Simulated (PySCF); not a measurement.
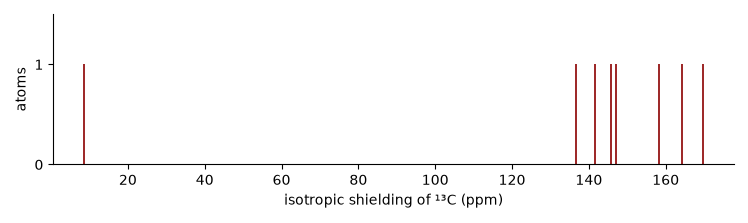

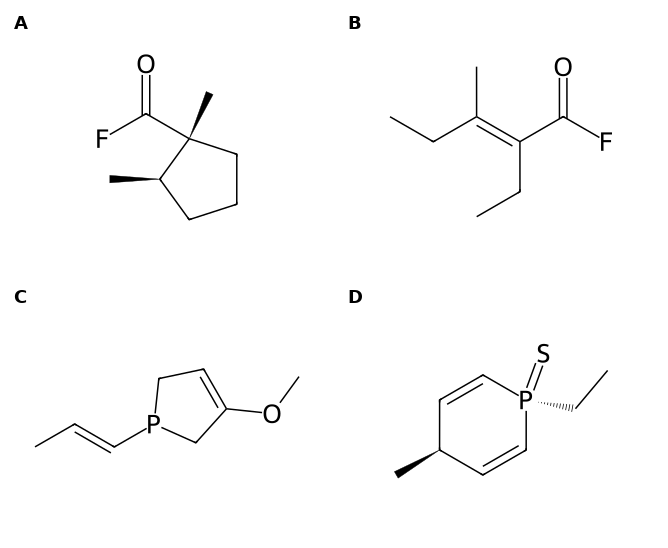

The sticks are computed shieldings of one of the molecules, for one fixed geometry (GFN2-xTB) with near-equal lines merged to their mean. Low shielding means a high chemical shift. Method: GIAO PBE0/pcSseg-1 NMR shielding, non-relativistic, gas phase (PySCF 2.14.0).

Which molecule gives this pattern?

A, `C[C@@H]1CCC[C@@]1(C)C(=O)F`. Its 8 C atoms give lines at 8.6, 136.7, 141.7, 145.7, 147.0, 158.3, 164.2, 169.6 ppm.

The geometry is semi-empirical. Around P such bond lengths and angles can be off by a tenth of an ångström or more and by several degrees, and values that hang on the shape move with them.

Time and hardware: 4 timed runs behind this (PBE0/pcSseg-1 NMR shielding; inputs of 23 atoms) needed 2.4 to 2.9 min of wall time each, on one thread (processor not recorded).
